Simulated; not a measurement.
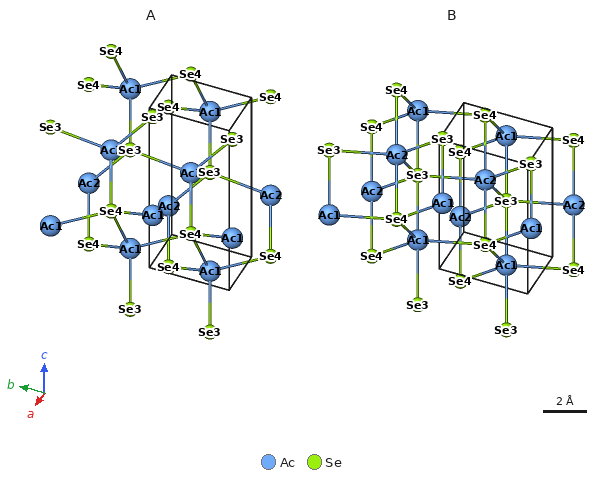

Two geometries of solid AcSe (built on the wurtzite type) (coarse preliminary run), drawn at one scale. One is the start of a relaxation, the other its converged end. Style: ball-and-stick. Shown: the cell of the calculation, repeated 1 × 2 × 1 with one cell outlined, from a free direction.

Computed with an electronic-structure code, DFT PBEsol, scalar-relativistic, plane waves, PAW. (plane-wave cutoff 600 eV; k-point mesh 4 × 4 × 4; occupations gaussian; smearing width 0.05 eV; no spin polarisation; cell relaxed at fixed volume; force threshold 0.01 eV/Å; at most 40 steps)

Which of the two is the end point?

Structure B is the relaxed one. Case: volume 43.214 Å^3/atom. Over 7 accepted moves (9 points after the start) the energy falls by 195 meV per atom. The largest force component goes from 0.011 to 0.0013 eV/Å. Pressure: −1.58 GPa at the start and −5.46 GPa at the end. The line search rejected the trial step at point 6 of the run. At 1 point the geometry stayed and the basis and grid were re-selected for the new cell (energy shift of 0.1 meV per atom at most each time). The largest moves relative to the cell, 0.38 Å, are those of Ac1, Ac2, Se3 and Se4. Ac2 goes along +c. Largest moves by element: Ac 0.38 Å, Se 0.38 Å. The drawn cell changes at constant volume: a = b 5.032 → 5.589 Å (+11.1 %), c 7.884 → 6.390 Å (−18.9 %). Among the contacts that change: Ac1–Se3 4.876 → 3.196 Å, Ac1–Se3 (another image) 3.008 → 3.195 Å, Ac1–Se4 3.052 → 3.227 Å. New bonds form: Ac1–Se3 (4.88 → 3.20 Å), Ac2–Se4 (4.88 → 3.20 Å). Among the angles between lasting bonds that change: Ac1–Se4–Ac2 107.8° → 90.0°, Se3–Ac1–Se4 107.8° → 90.0°, Se4–Ac1–Se4 111.1° → 120.0°. The space group (tolerance 0.01 Å) goes from P6_3mc (No. 186) to P6_3/mmc (No. 194).

Run time: a run of the PBEsol fixed-volume relaxation behind this (4 atoms in its input) needed 13 s of wall time on 4 threads of Arm Neoverse N1, with a peak memory of 0.94 GiB. Command: `dft run input.yaml --threads 4 --pin off --max-ram 4096MiB --backend cpu --events-out ev --progress --plain --runs-dir out`. The host was shared with other jobs. The program was a development build.
